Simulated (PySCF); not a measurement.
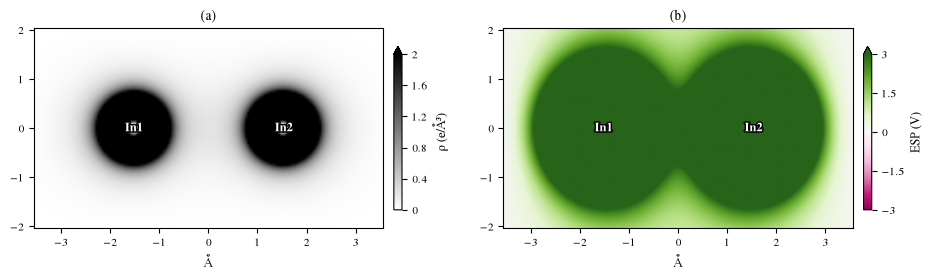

Figure. In₂ (triplet). (a) electron density; (b) molecular electrostatic potential on a plane that holds the molecular axis.

Core potentials replace the inner electrons of In.

All numbers below come from PBE0/cc-pVTZ(-PP), non-relativistic Hamiltonian with scalar-relativistic core potentials where named, at a bond length of 3.052 Å in PySCF 2.14.0.

What do the fields say about this system?

The section cuts through In sites.
In–In (3.05 Å): the density is about 0.22 e/Å³ at the midpoint.
The potential has no marked negative region in this plane.
